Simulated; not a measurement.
# BN (P6_3/mmc): phonons and vibrational spectra, part 2 of 3

Wanted: phonon frequencies of BN (P6_3/mmc) and what follows from them.

DFT LDA, scalar-relativistic, plane waves, PAW; PAW set soft_1.

So far. Step 3 (Relaxing to small forces for the phonons): The forces vanish by symmetry and the pressure is -0.002 GPa, within the tolerances set. The cell now holds 8.70 Å³/atom. The relaxed cell has a = 2.488, c = 6.492 Å (conventional setting).

The database entry behind the starting cell differs from later determinations by our own check (about 0.3 % short, minor phase), so it need not match the best structure at ambient conditions.

## Step 4: Zone-centre response

The zone centre comes first: it holds the modes that light can see, as far as symmetry allows. The response to a homogeneous field gives the Born charges and the dielectric tensor, and its change with displacement the Raman tensors.

Input file input.yaml:

```yaml
crystal:
  lattice:
    - [2.4883378727, 0.0, 0.0]
    - [-1.2441689363, 2.1549638109, 0.0]
    - [0.0, 0.0, 6.4922271632]
  atoms:
    - { symbol: B, position: [0.3333333333, 0.6666666667, 0.25] }
    - { symbol: B, position: [0.6666666667, 0.3333333333, 0.75] }
    - { symbol: "N", position: [0.3333333333, 0.6666666667, 0.75] }
    - { symbol: "N", position: [0.6666666667, 0.3333333333, 0.25] }
kpoints:
  mp_grid: { grid: [12, 12, 4] }
hamiltonian:
  xc: lda
  pseudopotentials: { kind: paw, paw: { folder: soft_1 }, xc_functional: pbe }
scf:
  occupations: { method: fixed }
output:
  eigenvalues: true
phonons:
  method: dfpt
  dielectric: true
  rigid_motions: translations
  raman: true
```

Launch:

```bash
$ dft run input.yaml --threads 4 --pin off --max-ram 10240MiB --backend cpu --events-out ev --progress --plain --runs-dir out
```

Numbers of over 12 decimals in the logs are rounded to 6 here.

The log of the run:

```text
[...]
Crystal: 4 atoms, lattice volume = 34.813 Å³
Basis set: ecut = 420 eV, 663 PW (Γ), exchange–correlation on 36×36×96 points (8 copies of the dense FFT grid, shifted against one another)
Bands: 12, of which v1, the nominal top of the filled ones, is band 8 counted from 1 (7 counted from 0)
Symmetry: 24 space group operations
k-points: 164 of 576 (irreducible under 2 space group operations, time reversal used)
[...]
SCF iter   1: F=—  HF=-1055.602860 eV  |F-HF|=—  |Δ(HF+E_count)|=         —  Δρ=1.50e-1  dr2=7.55e0  ethr=3.10e-3  ⟨swp⟩=4.9  Hψ=10455  notcnv=0  defer=228
[...]
SCF iter   9: F=-1052.703359 eV  HF=-1052.703359 eV  |F-HF|=0.00e0  |Δ(HF+E_count)|=  3.07e-11  Δρ=4.75e-8  dr2=4.64e-13  ethr=1.00e-12  ⟨swp⟩=7.6  Hψ=12152  notcnv=0
SCF 1 converged in 9 iterations: F = -1052.703359 eV  dr2 = 4.64e-13
[...]
DFPT response loops at Γ: preconditioner auto → Resta (q_TF=auto, 2.397 Å⁻¹)  ε∞=3.8 (no band partly filled); β = 1.00, the filter's whole step (`scf.mixing.beta` (0.50) is not read by the response loops at its default; to damp them type it under 1.00, their step now; it binds the ground state too); Broyden in place of MSR1
── the response to a field inside a basis, on 16×16×6 k-points: an SCF that follows is theirs, and a resumed run solves both again ──
Bands: 9, of which v1, the nominal top of the filled ones, is band 8 counted from 1 (7 counted from 0)
k-points: 216
[...]
Eigensolver: Dense (216 Hₖ)
SCF iter   1: F=—  HF=-1052.706731 eV  |F-HF|=—  |Δ(HF+E_count)|=         —  Δρ=4.25e-4  dr2=8.19e-6  ethr=1.00e-1
[...]
SCF iter   5: F=-1052.706732 eV  HF=-1052.706732 eV  |F-HF|=1.36e-12  |Δ(HF+E_count)|=  2.44e-10  Δρ=3.80e-7  dr2=1.34e-11  ethr=1.91e-11
SCF 1 converged in 5 iterations: F = -1052.706732 eV  dr2 = 1.34e-11
[...]
SCF converged after 9 iterations
Free energy (F): -1052.703359 eV
[...]
Internal energy: -1052.703359 eV  (E = F + TS)
E sigma→0 (E₀):  -1052.703359 eV
Fermi energy:    4.823169 eV
[...]
--- Band table (eV; the first three rows and the last of 164) ---
  k-point 0: bands = [... 4 lower, 3.4913, 3.4913, 3.5365, 3.5365, 9.9097, 15.1810, 16.4083, 16.4083]
  k-point 1: bands = [... 4 lower, 3.4978, 3.4978, 3.5299, 3.5299, 10.6790, 14.3268, 16.4297, 16.4297]
  k-point 2: bands = [... 4 lower, 3.5141, 3.5141, 3.5141, 3.5141, 12.4698, 12.4698, 16.4819, 16.4819]
  k-point 163: bands = [... 4 lower, -1.0597, -1.0597, 3.6185, 3.6185, 10.4331, 10.4331, 16.7675, 16.7675]
--- Phonons (Γ-DFPT): 4 representative perturbations + reference, on 164 of 576 k-points (Σ response iterations 12) ---
  k mesh reduced under 2 symmetry operations, with k and −k counted as one. Each operation leaves every solved perturbation unchanged. A smaller set is not considered because the run solves the response to a homogeneous field
  ASR residual: 2.778e-5 → 0.000e0 eV/Å²; symmetrization residual: 7.244e-7 eV/Å²
  ASR residual per site (eV/Å²): 8.05e-6 8.05e-6 2.78e-5 2.78e-5
  Γ frequencies (cm⁻¹): 0.00 0.00 0.00 49.97 49.97 112.94 752.20 811.34 1385.72 1385.72 1385.79 1385.79
  ε∞ (high-frequency dielectric tensor):
        4.891591     0.000000     0.000000
       -0.000000     4.891591     0.000000
        0.000000     0.000000     2.853077
  ε⁰ (static dielectric tensor: ions relaxed, cell fixed):
        6.659495     0.000000     0.000000
       -0.000000     6.659495     0.000000
        0.000000     0.000000     3.383221
  ε⁰ − ε∞ (ionic part):
        1.767904     0.000000     0.000000
        0.000000     1.767904     0.000000
        0.000000     0.000000     0.530144
  softest optical mode at Γ: 49.97 cm⁻¹; the repairs (sum rule, projections) moved no ω² at Γ by more than (0.87 cm⁻¹)²
  Born effective charges Z* (e; rows j = field, columns β = displacement):
    site 0:
         2.70696    0.00000    0.00000
         0.00000    2.70696    0.00000
         0.00000    0.00000    0.80461
    site 1:
         2.70696    0.00000    0.00000
         0.00000    2.70696    0.00000
         0.00000    0.00000    0.80461
    site 2:
        -2.70696   -0.00000    0.00000
        -0.00000   -2.70696    0.00000
         0.00000    0.00000   -0.80461
    site 3:
        -2.70696   -0.00000    0.00000
        -0.00000   -2.70696    0.00000
         0.00000    0.00000   -0.80461
  Z* charge neutrality: 5.635e-6 e pre-enforcement
  k-mesh period / interband length: 29.9 Å / 1.37 Å = 21.87 at k = (0.0000, -0.5000, 0.2500), direct gap 4.721 eV — 14 or more, which is no proof of convergence
  Raman tensors (in the event stream and the table raman_tensors.tsv): an entry may err by 1.9e-2 Å², one of the second-order susceptibility by 1.0e-20 pm/V (basis, points and sum rule); their sum over the sites missed zero by 3.553e-15 Å² ahead of its enforcement
  optical modes at Γ without the LO–TO term, one row a degenerate level:
      ω (cm⁻¹)  modes    IR ((D/Å)²/amu)  static Raman (Å⁴/amu)  depolarisation
         49.97      2             0.0000                 0.0832           0.750
        112.94      1             0.0000                 0.0000               —
        752.20      1             4.8960                 0.0000               —
        811.34      1             0.0000                 0.0000               —
       1385.72      2             0.0000               744.8422           0.750
       1385.79      2           110.8319                 0.0000               —
  optical modes at Γ + LO–TO along q̂ = [1.0000, 0.0000, 0.0000]:
      ω (cm⁻¹)  modes    IR ((D/Å)²/amu)  static Raman (Å⁴/amu)  depolarisation
         49.97      2             0.0000                 0.0832           0.750
        112.94      1             0.0000                 0.0000               —
        752.20      1             4.8960                 0.0000               —
        811.34      1             0.0000                 0.0000               —
       1385.72      2             0.0000               744.8422           0.750
       1385.79      1            55.4160                 0.0000               —
       1616.93      1            55.4160                 0.0000               —
  optical modes at Γ + LO–TO along q̂ = [0.0000, 1.0000, 0.0000]:
      ω (cm⁻¹)  modes    IR ((D/Å)²/amu)  static Raman (Å⁴/amu)  depolarisation
         49.97      2             0.0000                 0.0832           0.750
        112.94      1             0.0000                 0.0000               —
        752.20      1             4.8960                 0.0000               —
        811.34      1             0.0000                 0.0000               —
       1385.72      2             0.0000               744.8422           0.750
       1385.79      1            55.4160                 0.0000               —
       1616.93      1            55.4160                 0.0000               —
  optical modes at Γ + LO–TO along q̂ = [0.0000, 0.0000, 1.0000]:
      ω (cm⁻¹)  modes    IR ((D/Å)²/amu)  static Raman (Å⁴/amu)  depolarisation
         49.97      2             0.0000                 0.0832           0.750
        112.94      1             0.0000                 0.0000               —
        811.34      1             0.0000                 0.0000               —
        819.11      1             4.8960                 0.0000               —
       1385.72      2             0.0000               744.8422           0.750
       1385.79      2           110.8319                 0.0000               —
```

Run time: 94 s. Hardware: 4 threads of Arm Neoverse V2, shared host; peak memory 1.3 GiB.

The column dr2 measures how far the density is from self-consistency, as an energy; F and HF (Harris–Foulkes) agree once it is small.

Numbers from this step:

| Item | Value |
| --- | --- |
| sum-rule residual before enforcement | 2.78e-5 eV/Å² |
| miss of the charge sum rule | 5.64e-6 e |
| point group | 6/mmm |
| highest optical mode at the zone centre (no LO-TO term) | 1386 cm⁻¹ |
| lowest optical zone-centre mode | 49.97 cm⁻¹ |
| mean high-frequency dielectric constant | 4.212 |
| largest Born charge (third of the trace) | 2.073 e |
| mean static dielectric constant | 5.567 |
| top of the zone-centre spectrum with the field | 1617 cm⁻¹ |

Without the LO-TO term. Patterns of degenerate modes are one choice out of their space. The modes at Γ (shares of kinetic energy by element, %):

| mode | frequency (cm⁻¹) | symmetry | B % | N % |
| --- | --- | --- | --- | --- |
| 1 | 0.0 | acoustic | 44 | 56 |
| 2 | 0.0 | acoustic | 44 | 56 |
| 3 | 0.0 | acoustic | 44 | 56 |
| 4 | 50.0 | E2g | 44 | 56 |
| 5 | 50.0 | E2g | 44 | 56 |
| 6 | 112.9 | B1g | 44 | 56 |
| 7 | 752.2 | A2u | 56 | 44 |
| 8 | 811.3 | B1g | 56 | 44 |
| 9 | 1385.7 | E2g | 56 | 44 |
| 10 | 1385.7 | E2g | 56 | 44 |
| 11 | 1385.8 | E1u | 56 | 44 |
| 12 | 1385.8 | E1u | 56 | 44 |

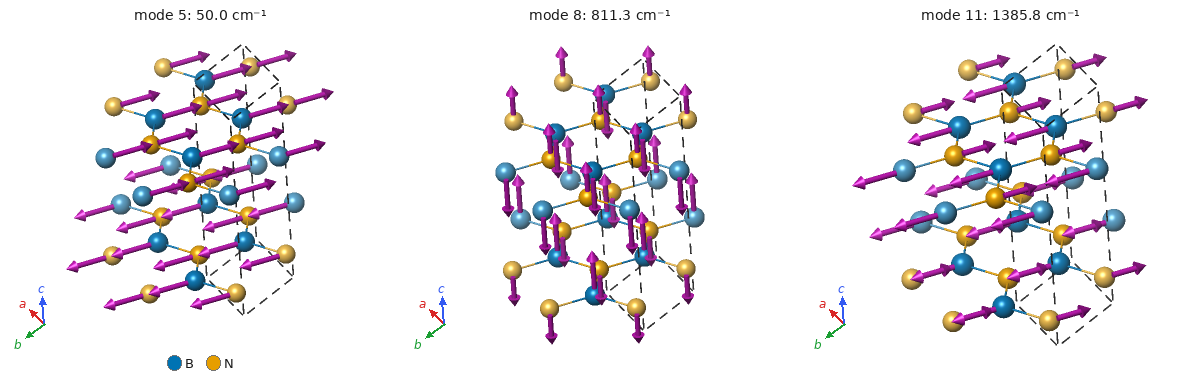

Displacement patterns of modes 5, 8 and 11 at Γ; arrows are exaggerated. 2×2×1 cells are drawn. Some periodic images of atoms are drawn too.

Optical modes at the zone centre, without and with the macroscopic field of the longitudinal modes; each column is sorted by frequency, so a row need not hold one and the same mode. Modes with and without the field, by row:

| rank among optical modes | no field (cm⁻¹) | q along (1, 0, 0) (cm⁻¹) | q along (0, 0, 1) (cm⁻¹) |
| --- | --- | --- | --- |
| 1 | 50 | 50 | 50 |
| 2 | 50 | 50 | 50 |
| 3 | 112.9 | 112.9 | 112.9 |
| 4 | 752.2 | 752.2 | 811.3 |
| 5 | 811.3 | 811.3 | 819.1 |
| 6 | 1386 | 1386 | 1386 |
| 7 | 1386 | 1386 | 1386 |
| 8 | 1386 | 1386 | 1386 |
| 9 | 1386 | 1617 | 1386 |

Born charge (rows field, columns displacement) (e), principal values of the symmetric part by kind of site:

| atom | atoms with these values | low | middle | high | mean |
| --- | --- | --- | --- | --- | --- |
| B1 | 2 | 0.80 | 2.71 | 2.71 | 2.07 |
| N3 | 2 | -2.71 | -2.71 | -0.80 | -2.07 |

In full for B1:

```
2.71 0.00 0.00
0.00 2.71 0.00
0.00 0.00 0.80
```

High-frequency dielectric tensor:

```
4.89 0.00 0.00
0.00 4.89 0.00
0.00 0.00 2.85
```

Static dielectric tensor (ions relaxed, fixed cell):

```
6.66 0.00 0.00
0.00 6.66 0.00
0.00 0.00 3.38
```

Transverse modes. Infrared lines, with heights relative to the strongest:

| position (cm⁻¹) | lines merged | relative intensity |
| --- | --- | --- |
| 50 | 1 | 0.0 |
| 113 | 1 | 0.0 |
| 752 | 1 | 4.4 |
| 811 | 1 | 0.0 |
| 1386 | 2 | 100 |

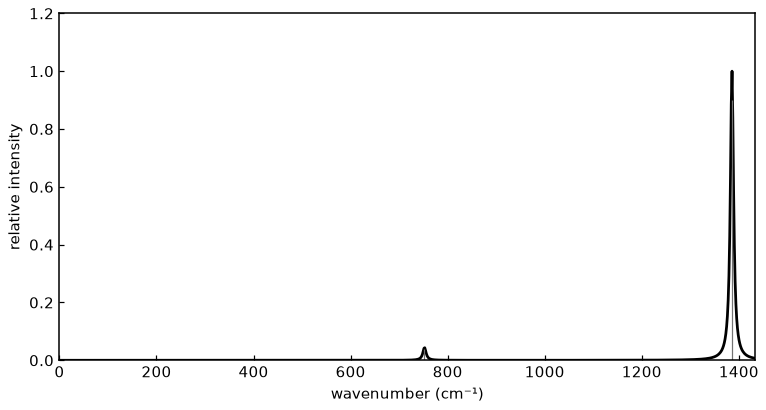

The infrared spectrum, broadened with Lorentzians of width 8 cm⁻¹; bars mark the lines.

Activity x (w_L - w)^4 (n + 1)/w, 532 nm, 300 K; modes without the macroscopic field alone. Raman lines, with heights relative to the strongest:

| position (cm⁻¹) | lines merged | relative intensity |
| --- | --- | --- |
| 50 | 1 | 1.9 |
| 113 | 1 | 0.0 |
| 752 | 1 | 0.0 |
| 811 | 1 | 0.0 |
| 1386 | 2 | 100 |

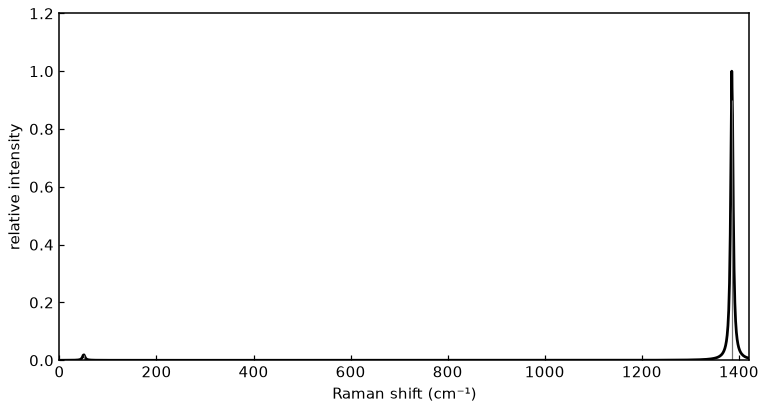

The Raman spectrum, broadened with Lorentzians of width 6 cm⁻¹; bars mark the lines.

Before it was imposed, the acoustic sum rule was missed by 2.8e-5 eV/Å² and the charge sum rule by 5.6e-6 e. Small misses are needed for a sound result but don't prove that mesh and cutoff are converged. The lowest optical mode is real, 50.0 cm⁻¹.

(Continued in part 3 of 3.)

[Logs are printed without paths, hosts, clocks, repeated set-up lines and the standing remarks that a program may print on its own settings, such as how far it seeks lower states.]

[Hosts, paths, dates, database ids (printed as entryN), source tags and the programs' standing remarks are cut or masked in the printed files.]
